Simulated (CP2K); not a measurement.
# GeSiH5Cl (SMILES [SiH3][GeH2][Cl]) at PBE/DZVP-MOLOPT-SR-GTH (core potential)

Aim: the energy change on altering one bond length of GeSiH5Cl at PBE/DZVP-MOLOPT-SR-GTH (core potential), from 2 runs. 

The results are computed with CP2K 2026.2.

### 1 Starting point

GeSiH5Cl has 8 atoms, charge 0, and is taken as a singlet. As SMILES, `[SiH3][GeH2][Cl]`. The shape is that of a PBE0-D4/def2-TZVP optimisation.

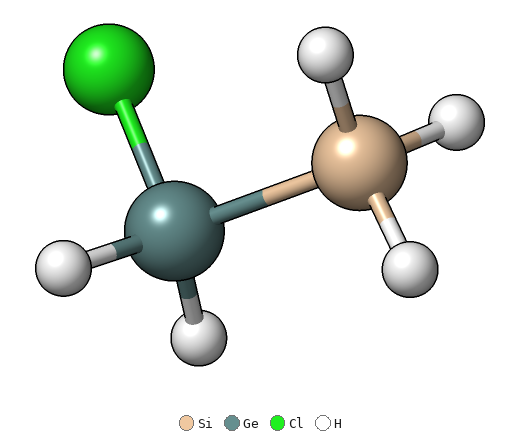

Viewed from a chosen angle; silicon light orange, germanium teal, chlorine green, hydrogen white.

### 2 A single-point energy at PBE/DZVP-MOLOPT-SR-GTH (core potential)

File molecule.inp:

```
&GLOBAL
 PROJECT molecule
 RUN_TYPE ENERGY
 PRINT_LEVEL MEDIUM
&END GLOBAL

&FORCE_EVAL
 METHOD Quickstep
 &DFT
  BASIS_SET_FILE_NAME BASIS_MOLOPT
  POTENTIAL_FILE_NAME GTH_POTENTIALS
  CHARGE 0
  MULTIPLICITY 1
  &QS
   METHOD GPW
   EPS_DEFAULT 1.0E-10
  &END QS
  &MGRID
   CUTOFF 400
   REL_CUTOFF 50
   NGRIDS 4
  &END MGRID
  &POISSON
   PERIODIC NONE
   POISSON_SOLVER MULTIPOLE
  &END POISSON
  &SCF
   SCF_GUESS ATOMIC
   EPS_SCF 1.0E-06
   MAX_SCF 80
   ADDED_MOS 3
   &DIAGONALIZATION
    ALGORITHM STANDARD
   &END DIAGONALIZATION
   &MIXING
    METHOD BROYDEN_MIXING
    ALPHA 0.3
    NBUFFER 8
   &END MIXING
  &END SCF
  &XC
   &XC_FUNCTIONAL PBE
   &END XC_FUNCTIONAL
  &END XC
  &PRINT
   &MOMENTS
    PERIODIC F
    REFERENCE COM
    MAX_MOMENT 1
   &END MOMENTS
   &MO ON
    ENERGIES T
    OCCUPATION_NUMBERS T
    NDIGITS 6
    &EACH
     QS_SCF 0
    &END EACH
    ADD_LAST NUMERIC
   &END MO
   &HIRSHFELD OFF
   &END HIRSHFELD
  &END PRINT
 &END DFT
 &SUBSYS
  &CELL
   ABC [angstrom] 10.7 11.3 10.2
   PERIODIC NONE
  &END CELL
  &COORD
   SCALED T
   Si   0.40909346   0.57919469   0.45373039
   Ge   0.55880374   0.42792920   0.49499510
   Cl   0.67327103   0.48972566   0.65654412
   H    0.32672897   0.54281416   0.34345588
   H    0.47580374   0.68993805   0.41878922
   H    0.33293458   0.59762832   0.57360294
   H    0.64897196   0.40552212   0.38032843
   H    0.50144860   0.31006195   0.54017157
  &END COORD
  &KIND Si
   BASIS_SET DZVP-MOLOPT-SR-GTH-q4
   POTENTIAL GTH-PBE-q4
  &END KIND
  &KIND Ge
   BASIS_SET DZVP-MOLOPT-SR-GTH-q4
   POTENTIAL GTH-PBE-q4
  &END KIND
  &KIND Cl
   BASIS_SET DZVP-MOLOPT-SR-GTH-q7
   POTENTIAL GTH-PBE-q7
  &END KIND
  &KIND H
   BASIS_SET DZVP-MOLOPT-SR-GTH-q1
   POTENTIAL GTH-PBE-q1
  &END KIND
 &END SUBSYS
&END FORCE_EVAL
```

On the command line:

```bash
$ OMP_NUM_THREADS=1 cp2k.psmp -i molecule.inp > molecule.out 2>&1
```

Output, shortened:

```text
CP2K| version string:                                       CP2K version 2026.2
[...]
 GLOBAL| Method name                                                        CP2K
[...]
 GLOBAL| Run type                                                         ENERGY
[...]
 DFT| Spin restricted Kohn-Sham (RKS) calculation                            RKS
 DFT| Multiplicity                                                             1
[...]
 DFT| Charge                                                                   0
[...]
 FUNCTIONAL| PBE:
 QS| Method:                                                                 GPW
[...]
 QS| Density cutoff [a.u.]:                                                200.0
[...]
 QS| Relative density cutoff [a.u.]:                                        25.0
[...]
                             - Atoms:                                          8
[...]
                             - Spherical basis functions:                     64
[...]
 Number of electrons:                                                         20
[...]
     1 NoMix/Diag. 0.30E+00    1.3     1.12473802       -25.0584513401 -2.51E+01
[...]
    19 Broy./Diag. 0.30E+00    1.7     0.00000075       -25.7655598954 -7.08E-06
  *** SCF run converged in    19 steps ***
[...]
  Overlap energy of the core charge distribution:               0.00000129041126
  Self energy of the core charge distribution:                -59.38249422056141
  Core Hamiltonian energy:                                     14.37295739716239
  Hartree energy:                                              26.24892503416756
  Exchange-correlation energy:                                 -7.00494939653902
  Total energy:                                               -25.76555989535922
[...]
                     Mulliken Population Analysis
 #  Atom  Element  Kind  Atomic population                           Net charge
       1     Si       1          4.221806                             -0.221806
       2     Ge       2          3.815775                              0.184225
       3     Cl       3          7.306640                             -0.306640
       4     H        4          0.939097                              0.060903
       5     H        4          0.935264                              0.064736
       6     H        4          0.935008                              0.064992
       7     H        4          0.923119                              0.076881
       8     H        4          0.923290                              0.076710
 # Total charge                             20.000000                 -0.000000
[...]
  Dipole moment [Debye]
    X= -0.1442650E+01 Y= -0.5245333E+00 Z= -0.1744319E+01  Total=      2.3235799
 ENERGY| Total FORCE_EVAL ( QS ) energy [hartree]            -25.765559895359221
[...]
```

It took 32 s on 1 thread of Arm Neoverse V2, shared host; peak memory 1.6 GiB.

### 3 The distorted shape

File molecule.inp:

```
&GLOBAL
   PROJECT_NAME molecule
   RUN_TYPE ENERGY
   PRINT_LEVEL MEDIUM
&END GLOBAL

&FORCE_EVAL
   METHOD QUICKSTEP
   &DFT
      BASIS_SET_FILE_NAME BASIS_MOLOPT
      POTENTIAL_FILE_NAME GTH_POTENTIALS
      ! Quickstep
      &QS
         METHOD GPW
         EPS_DEFAULT 1.0E-10
      &END QS
      ! real-space grids
      &MGRID
         CUTOFF 400
         REL_CUTOFF 50
         NGRIDS 4
      &END MGRID
      ! isolated system
      &POISSON
         PERIODIC NONE
         POISSON_SOLVER MULTIPOLE
      &END POISSON
      ! self-consistent field
      &SCF
         SCF_GUESS ATOMIC
         EPS_SCF 1.0E-06
         MAX_SCF 150
         ADDED_MOS 3
         &DIAGONALIZATION
            ALGORITHM STANDARD
         &END DIAGONALIZATION
         &MIXING
            METHOD BROYDEN_MIXING
            ALPHA 0.2
            NBUFFER 4
         &END MIXING
      &END SCF
      &XC
         &XC_FUNCTIONAL PBE
         &END XC_FUNCTIONAL
      &END XC
      ! extra output
      &PRINT
         &MOMENTS
            PERIODIC F
            REFERENCE COM
            MAX_MOMENT 1
         &END MOMENTS
         &MO ON
            ENERGIES T
            OCCUPATION_NUMBERS T
            NDIGITS 6
            &EACH
               QS_SCF 0
            &END EACH
            ADD_LAST NUMERIC
         &END MO
         &HIRSHFELD OFF
         &END HIRSHFELD
      &END PRINT
   &END DFT
   ! atoms, cell and kinds
   &SUBSYS
      ! box in angstrom
      &CELL
         ABC 10.9 11.3 10.4
         PERIODIC NONE
      &END CELL
      &COORD
         Si     4.366089     6.544900     4.832413
         Ge     5.967989     4.835600     5.253313
         Cl     7.192789     5.533900     6.901113
         H      3.484789     6.133800     3.707613
         H      5.079889     7.796300     4.476013
         H      3.551189     6.753200     6.055113
         H      7.415211     4.455794     3.498887
         H      5.354289     3.503700     5.714113
      &END COORD
      &KIND Si
         BASIS_SET DZVP-MOLOPT-SR-GTH-q4
         POTENTIAL GTH-PBE-q4
      &END KIND
      &KIND Ge
         BASIS_SET DZVP-MOLOPT-SR-GTH-q4
         POTENTIAL GTH-PBE-q4
      &END KIND
      &KIND Cl
         BASIS_SET DZVP-MOLOPT-SR-GTH-q7
         POTENTIAL GTH-PBE-q7
      &END KIND
      &KIND H
         BASIS_SET DZVP-MOLOPT-SR-GTH-q1
         POTENTIAL GTH-PBE-q1
      &END KIND
   &END SUBSYS
&END FORCE_EVAL
```

On the command line:

```bash
$ OMP_NUM_THREADS=1 cp2k.psmp -i molecule.inp -o molecule.out
```

Output, shortened:

```text
CP2K| version string:                                       CP2K version 2026.2
[...]
 GLOBAL| Method name                                                        CP2K
[...]
 GLOBAL| Run type                                                         ENERGY
[...]
 DFT| Spin restricted Kohn-Sham (RKS) calculation                            RKS
 DFT| Multiplicity                                                             1
[...]
 DFT| Charge                                                                   0
[...]
 FUNCTIONAL| PBE:
 QS| Method:                                                                 GPW
[...]
 QS| Density cutoff [a.u.]:                                                200.0
[...]
 QS| Relative density cutoff [a.u.]:                                        25.0
[...]
                             - Atoms:                                          8
[...]
                             - Spherical basis functions:                     64
[...]
 Number of electrons:                                                         20
[...]
     1 NoMix/Diag. 0.20E+00    1.3     1.12265977       -25.0051820257 -2.50E+01
[...]
    29 Broy./Diag. 0.20E+00    1.6     0.00000087       -25.6872671178 -6.16E-06
  *** SCF run converged in    29 steps ***
[...]
  Overlap energy of the core charge distribution:               0.00000066417238
  Self energy of the core charge distribution:                -59.38249422056141
  Core Hamiltonian energy:                                     14.25227893490909
  Hartree energy:                                              26.36550225171242
  Exchange-correlation energy:                                 -6.92255474800288
  Total energy:                                               -25.68726711777040
[...]
  Dipole moment [Debye]
    X= -0.1473247E+01 Y= -0.4025284E+00 Z= -0.1664480E+01  Total=      2.2589781
 ENERGY| Total FORCE_EVAL ( QS ) energy [hartree]            -25.687267117770404
[...]
```

Wall time 44 s (1 thread of Arm Neoverse V2, shared host); peak memory 1.4 GiB.

### 4 What came out

Level: PBE/DZVP-MOLOPT-SR-GTH (core potential).

| quantity | value |
| --- | --- |
| first shape: total energy | -25.76556 Eh |
| first shape: dipole moment | 2.32 D |
| first shape: HOMO energy | -6.71 eV |
| first shape: LUMO energy | -1.32 eV |
| first shape: HOMO–LUMO gap | 5.40 eV |
| distorted shape: total energy | -25.68727 Eh |
| distorted shape: dipole moment | 2.26 D |
| distorted shape: HOMO energy | -6.23 eV |
| distorted shape: LUMO energy | -2.21 eV |
| distorted shape: HOMO–LUMO gap | 4.02 eV |
| energy change with the Ge2–H7 bond stretched from 1.537 to 2.306 Å | 2.130 eV |

With the Ge2–H7 bond stretched from 1.537 to 2.306 Å the energy rises by 2.13 eV (49 kcal/mol). The first shape isn't relaxed at this level, so the change isn't measured from a minimum.
